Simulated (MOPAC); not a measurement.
# CH4ISi (SMILES C[SiH]I) at MNDO

We compute the energy of CH4ISi. 

Program for the calculation: MOPAC 23.2.5.

8 further runs of the same task are left out: 8 set aside as unsound or not needed.

### Step 1. The system as given

CH4ISi: 7 atoms, total charge 0, spin state doublet. As SMILES, `C[SiH]I`. The shape was relaxed beforehand at MNDO.

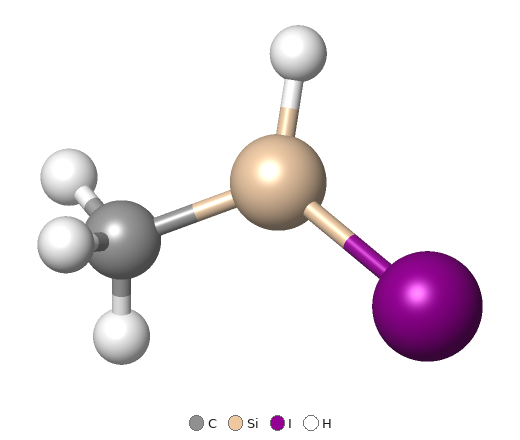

The structure, seen from a chosen angle (carbon grey, silicon light orange, iodine purple, hydrogen white).

### Step 2. The energy at MNDO

Input file job.mop:

```
MNDO 1SCF CHARGE=0 DOUBLET RHF AUX(PRECISION=9) THREADS=1
CH4ISi charge 0
C[SiH]I
C     -0.634230 +1     0.473642 +1    -0.351959 +1
Si     0.902046 +1    -0.333768 +1     0.048170 +1
I      0.946076 +1    -2.556666 +1     0.669040 +1
H     -0.457244 +1     1.461550 +1    -0.817814 +1
H     -1.252467 +1     0.643005 +1     0.550966 +1
H     -1.243169 +1    -0.118473 +1    -1.060588 +1
H      1.973947 +1     0.441338 +1     0.406584 +1
```

Run with:

```sh
$ mopac job.mop
```

job.out:

```text
MOPAC v23.2.5
MNDO CALCULATION RESULTS

 *  MNDO       - The MNDO Hamiltonian to be used
 *  DOUBLET    - SPIN STATE DEFINED AS A DOUBLET
 *  RHF        - RESTRICTED HARTREE-FOCK CALCULATION
 *
 *
 *
 *                 CHARGE ON SYSTEM = 0
 *
 *
 *
 *  1SCF       - DO 1 SCF AND THEN STOP
 *  THREADS=1  - MULTI-THREADING NOT USED
 *  AUX        - OUTPUT AUXILIARY INFORMATION
MNDO 1SCF CHARGE=0 DOUBLET RHF AUX(PRECISION=9) THREADS=1
 CH4ISi charge 0
 C[SiH]I
   ATOM   CHEMICAL          X               Y               Z
  NUMBER   SYMBOL      (ANGSTROMS)     (ANGSTROMS)     (ANGSTROMS)

     1       C         -0.63423000  *   0.47364200  *  -0.35195900  *
     2      Si          0.90204600  *  -0.33376800  *   0.04817000  *
     3       I          0.94607600  *  -2.55666600  *   0.66904000  *
     4       H         -0.45724400  *   1.46155000  *  -0.81781400  *
     5       H         -1.25246700  *   0.64300500  *   0.55096600  *
     6       H         -1.24316900  *  -0.11847300  *  -1.06058800  *
     7       H          1.97394700  *   0.44133800  *   0.40658400  *

          CARTESIAN COORDINATES

    NO.       ATOM           X           Y           Z

     1         C         -0.6342      0.4736     -0.3520
     2        Si          0.9020     -0.3338      0.0482
     3         I          0.9461     -2.5567      0.6690
     4         H         -0.4572      1.4615     -0.8178
     5         H         -1.2525      0.6430      0.5510
     6         H         -1.2432     -0.1185     -1.0606
     7         H          1.9739      0.4413      0.4066

           Empirical Formula: C H4 Si I  =     7 atoms

      MOLECULAR POINT GROUP   :   C1

 DOUBLET STATE CALCULATION

      THERE ARE    9 DOUBLY FILLED LEVELS

      RHF CALCULATION, NO. OF DOUBLY OCCUPIED LEVELS = 9

                       NO. OF SINGLY OCCUPIED LEVELS =    1

 -------------------------------------------------------------------------------
 MNDO 1SCF CHARGE=0 DOUBLET RHF AUX(PRECISION=9) THREADS=1
 CH4ISi charge 0
 C[SiH]I

     1SCF WAS SPECIFIED, SO BFGS WAS NOT USED
     SCF FIELD WAS ACHIEVED

                              MNDO CALCULATION

          FINAL HEAT OF FORMATION =         21.38066 KCAL/MOL =      89.45667 KJ/MOL

          COSMO AREA              =        122.65 SQUARE ANGSTROMS
          COSMO VOLUME            =        114.87 CUBIC ANGSTROMS

          IONIZATION POTENTIAL    =          8.014984 EV          STATE:   1 DOUBLET A
          HOMO (SOMO) LUMO (EV)   =      -10.697 ( -4.409) -0.625
          NO. OF FILLED LEVELS    =          9
          AND NO. OF OPEN LEVELS  =          1
          MOLECULAR WEIGHT        =        171.0326         POINT GROUP:  C1

          MOLECULAR DIMENSIONS (Angstroms)

            Atom       Atom       Distance
            H     4    I     3     4.50845
            H     7    H     6     3.44137
            H     5    H     7     1.56207

          SCF CALCULATIONS        =          1

          WALL-CLOCK TIME         =      0.016 SECONDS
          COMPUTATION TIME        =      0.011 SECONDS

   ATOM   CHEMICAL          X               Y               Z
  NUMBER   SYMBOL      (ANGSTROMS)     (ANGSTROMS)     (ANGSTROMS)

     1       C         -0.63423000  *   0.47364200  *  -0.35195900  *
     2      Si          0.90204600  *  -0.33376800  *   0.04817000  *
     3       I          0.94607600  *  -2.55666600  *   0.66904000  *
     4       H         -0.45724400  *   1.46155000  *  -0.81781400  *
     5       H         -1.25246700  *   0.64300500  *   0.55096600  *
     6       H         -1.24316900  *  -0.11847300  *  -1.06058800  *
     7       H          1.97394700  *   0.44133800  *   0.40658400  *

                             CARTESIAN COORDINATES

   1    C       -0.634230000     0.473642000    -0.351959000
   2   Si        0.902046000    -0.333768000     0.048170000
   3    I        0.946076000    -2.556666000     0.669040000
   4    H       -0.457244000     1.461550000    -0.817814000
   5    H       -1.252467000     0.643005000     0.550966000
   6    H       -1.243169000    -0.118473000    -1.060588000
   7    H        1.973947000     0.441338000     0.406584000

           Empirical Formula: C H4 Si I  =     7 atoms

      MOLECULAR POINT GROUP   :   C1

                  EIGENVALUES
 -32.06692 -26.32701 -16.94347 -14.37793 -14.27961 -12.50033 -11.72498 -10.87750
 -10.69714  -4.40854  -0.62548   1.75127   2.44841   3.84248   3.87931   5.58731

              NET ATOMIC CHARGES AND DIPOLE CONTRIBUTIONS

  ATOM NO.   TYPE          CHARGE      No. of ELECS.   s-Pop       p-Pop
    1          C          -0.196272        4.1963     1.23996     2.95631
    2         Si           0.496003        3.5040     1.09928     2.40472
    3          I          -0.155316        7.1553     1.96855     5.18676
    4          H           0.008045        0.9920     0.99196
    5          H           0.005809        0.9942     0.99419
    6          H           0.009052        0.9909     0.99095
    7          H          -0.167321        1.1673     1.16732
 DIPOLE           X         Y         Z       TOTAL
 POINT-CHG.     0.348     0.380    -0.442     0.679
 HYBRID        -0.519     1.462     0.033     1.552
 SUM           -0.171     1.843    -0.408     1.895

          ATOMIC ORBITAL ELECTRON POPULATIONS

     Atom    s        px        py        pz
    1  C   1.23996   1.03303   0.97245   0.95082
    2 Si   1.09928   0.75331   0.68784   0.96356
    3  I   1.96855   1.99291   1.27892   1.91493
    4  H   0.99196
    5  H   0.99419
    6  H   0.99095
    7  H   1.16732

 *                    *
 * JOB ENDED NORMALLY *
 *                    *

 TOTAL JOB TIME:             0.02 SECONDS

 == MOPAC DONE ==
```

It took 0.04 s on 1 thread of Arm Neoverse V2, shared host.

### Step 3. Results

Level: MNDO.

```
         quantity          value
    dipole moment         1.90 D
heat of formation  21.4 kcal/mol
```
